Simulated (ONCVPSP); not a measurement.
**Fe: pseudopotential generation**

Iron (Fe, Z = 26), core [Ar], reference valence 3d6 4s2, valence charge 8. Level asked for: ONCV potential, PBE, scalar-relativistic, made with ONCVPSP 4.0.1.

**Input**
```
# ATOM AND REFERENCE CONFIGURATION
# atsym  z   nc   nv     iexc    psfile
  Fe 26.00    5    2        4      upf
#
#   n    l    f
    1    0    2.00
    2    0    2.00
    2    1    6.00
    3    0    2.00
    3    1    6.00
    3    2    6.00
    4    0    2.00
#
# PSEUDOPOTENTIAL AND OPTIMIZATION
# lmax
    2
#
#   l,   rc,      ep,       ncon, nbas, qcut
    0    2.05    0.00    3    6    3.90
    1    1.70    0.25    4    7    5.40
    2    1.45    0.00    3    7   11.50
#
# LOCAL POTENTIAL
# lloc, lpopt,  rc(5),   dvloc0
    4    5    1.40    6.00
#
# VANDERBILT-KLEINMAN-BYLANDER PROJECTORs
# l, nproj, debl
    0    1    2.50
    1    2    2.30
    2    1    2.80
#
# MODEL CORE CHARGE
# icmod, fcfact, rcfact
    3    5.50    1.15
#
# LOG DERIVATIVE ANALYSIS
# epsh1, epsh2, depsh
   -2.00    5.00    0.02
#
# OUTPUT GRID
# rlmax, drl
    6.00    0.01
#
# TEST CONFIGURATIONS
# ncnf
    4
# nvcnf
#   n    l    f
    2
    3    2    6.00
    4    0    1.00
#
    2
    3    2    6.00
    4    0    0.00
#
    2
    3    2    5.00
    4    0    0.00
#
    3
    3    2    5.00
    4    0    2.00
    4    1    1.00
#
```

Hardware: 1 CPU thread, shared host.

Command:
```bash
oncvpsp.x < Fe.dat > Fe.out
```

**Log (extracts)**
```
ONCVPSP  (Optimized Norm-Conservinng Vanderbilt PSeudopotential)
scalar-relativistic version 4.0.1

#   n    l    f        energy (Ha)
    1    0    2.00    -2.5720573E+02
    2    0    2.00    -3.0124388E+01
    2    1    6.00    -2.5667700E+01
    3    0    2.00    -3.4550910E+00
    3    1    6.00    -2.2065344E+00
    3    2    6.00    -2.7580115E-01
    4    0    2.00    -1.9448241E-01

Reference configufation results
  iterations    29
  all-electron total energy (Ha)   -1.27244976D+03

Begin loop to  construct optimized pseudo wave functions
and semi-local pseudopoentials for all angular momenta

Calculating optimized projector #   1

 for l=   0

    Fraction of norm inside rc  0.213817
    Optimizing pswf for qcut=   3.91 a_B^-1,  ecut=   7.63 Ha
    Residual kinetic energy error=  6.17D-06 Ha
 ERROR pspot:  first pseudo wave function has node,          program will stop
 ERROR pspot: try changing psp parameters for this l
```

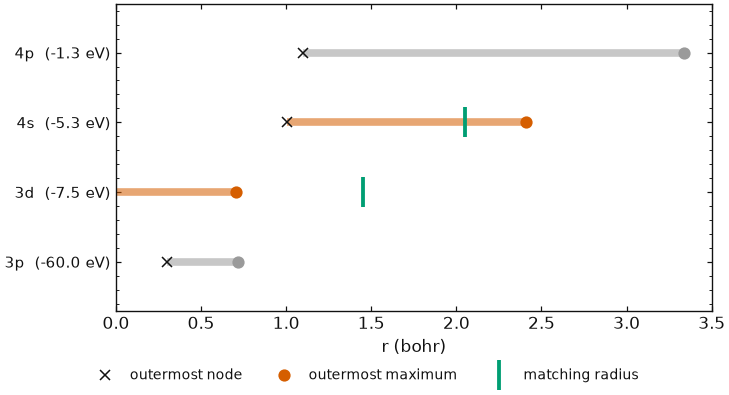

*Outer shells of the all-electron reference atom: each bar runs from the outermost node (or the nucleus) to the outermost maximum of u(r); the tick is the radius chosen for the pseudo-wave. Shells without a tick have no pseudo-wave of their own. Levels, nodes and maxima are from ld1.x, scalar-relativistic.*

- Radii against the shells: 3d: 1.45 bohr, outside the maximum; 4s: 2.05 bohr, between node and maximum.

**What the run reported**

```tsv
quantity	value
outcome	ended with an error
```

**Diagnosis**

The generator stopped with the message “ERROR pspot: first pseudo wave function has node, program will stop”. In words: the optimised pseudo-wave of the first projector has a node, so the radial equation cannot be inverted for a potential. It was at work on the s channel when it stopped.

Timing: the ONCVPSP run behind this lasted 0.39 s of wall time on one thread (processor not recorded).
